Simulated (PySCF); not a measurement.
CH₁₁AsS₂Si₃

Input file:

```
{"job": {"xc": "CAM-B3LYP", "basis": "6-31G*", "kind": "nmr", "pop": true}, "charge": 0, "multiplicity": 1}
C     -3.048098    -0.099806    -0.792082
Si    -1.488800    -0.209274     0.293353
As    -0.616031     1.857746     0.949102
S     -0.075595    -1.311190    -0.980643
Si     1.378250    -2.006867     0.399235
S      2.192517    -0.432173     1.619430
Si     3.137586     0.876333     0.201413
H     -2.825238     0.393262    -1.735173
H     -3.817049     0.476034    -0.284445
H     -3.454228    -1.079745    -1.022980
H     -1.736626    -1.112855     1.429271
H     -2.000398     2.325552     1.307162
H     -0.819962     2.414551    -0.432662
H      0.784035    -2.895650     1.379186
H      2.421487    -2.578697    -0.428248
H      3.658566     1.932039     1.052231
H      4.178248     0.110453    -0.475063
H      2.122577     1.346607    -0.741158
```

Launched as:

```sh
OMP_NUM_THREADS=1 python ens_run.py task.json out
```

Geometry: GFN2-xTB.

These are results of CAM-B3LYP/6-31G*, SCF density, gas phase, non-relativistic (PySCF), not measurements.

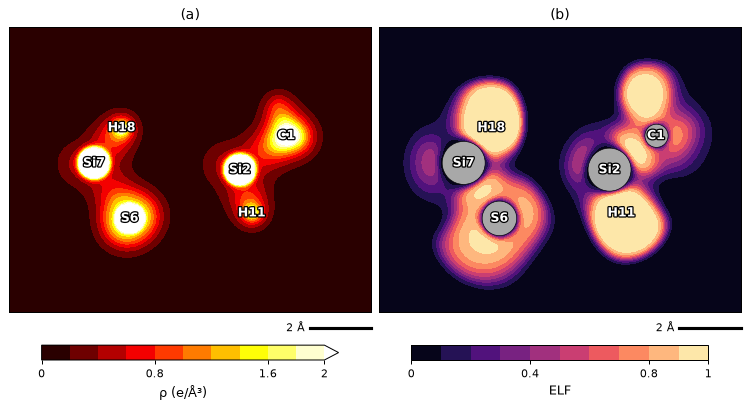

Figure 1. (a) total electron density; (b) ELF on the plane of atoms S6, Si7 and H18. Grey discs cover the atomic cores in the ELF map.

Question: Describe what can be read from this map.

Answer: Atoms in the plane: C, Si, S and H. C–Si (1.90 Å): ρ at the midpoint is about 0.93 e/Å³; the ELF peaks at about 0.95 between the atoms: localised, covalent bonding. Si–S (2.15 Å): ρ is about 0.81 e/Å³ halfway; the ELF peaks at about 0.90 between the atoms, as expected for a shared electron pair. Si–H (1.47 Å): ρ at the midpoint is about 0.81 e/Å³; the ELF climbs to about 1 towards the hydrogen, as it does in any bond to H. The ELF also peaks beside S6, away from the bonds: lone-pair regions.

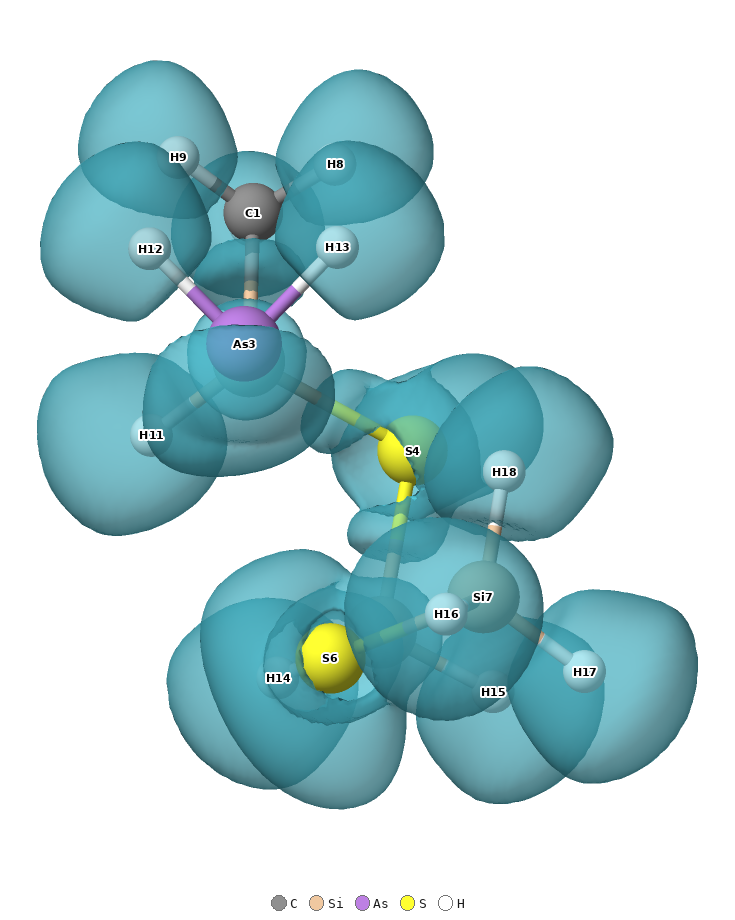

Figure 2. Isosurface of the electron localisation function at 0.8 (cyan), seen at an oblique angle. Core shells and regions of very low density are left out.

Question: Where are the electrons localised?

Answer: The ELF exceeds this value in one region between bonded As–Si atoms (shared pairs), one region between bonded C–Si atoms (shared pairs), eleven regions around hydrogen nuclei, two regions on S in which the atom's valence shell and bonds are merged and one lobe on As, pointing away from the bonds (lone pairs). Along the contacts the grid gives the following. Si–S (2.12 Å): the ELF peaks at about 0.90 between the atoms; a covalent bond.

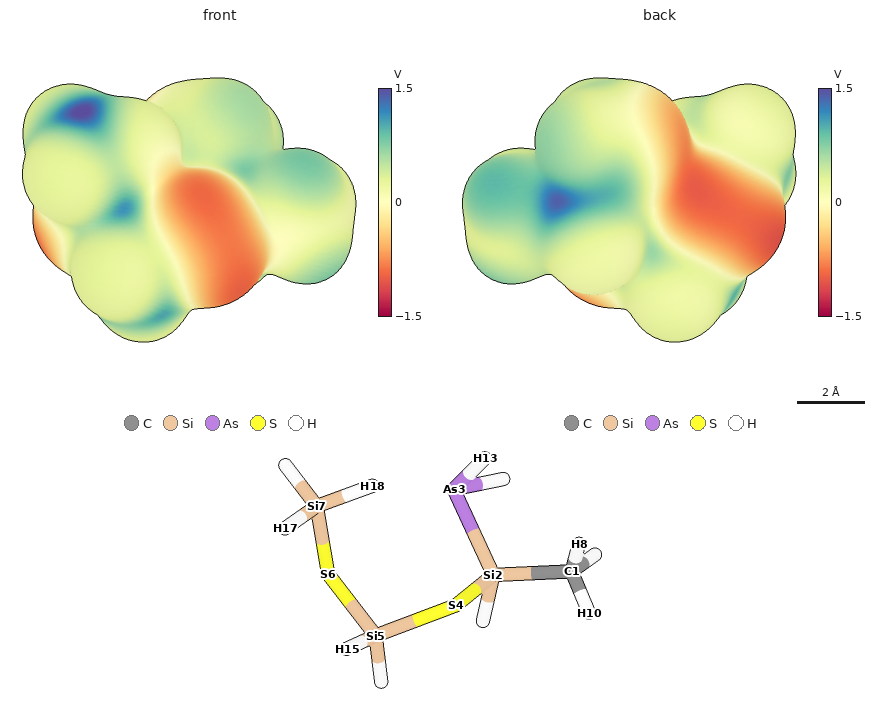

Figure 3. The molecular electrostatic potential painted on the density surface at 0.002 e/bohr³, seen from the front and from behind; the colour scale runs from red (negative) to blue (positive). The bare structure is drawn below in the same view.

Question: Where is the surface potential most negative and most positive?

Answer: The most negative region (about −1.0 V) lies over S6, the most positive (about +1.4 V) over Si2 and Si7.

Question: What dipole moment does the calculation give?

Answer: Its dipole moment is 1.54 D.

Cost: the CAM-B3LYP/6-31G* NMR shielding run behind this (18 atoms in its input) needed 61 s on one thread of Arm Neoverse V2, with a peak memory of 0.96 GiB. The host was shared with other jobs, which can slow a run.
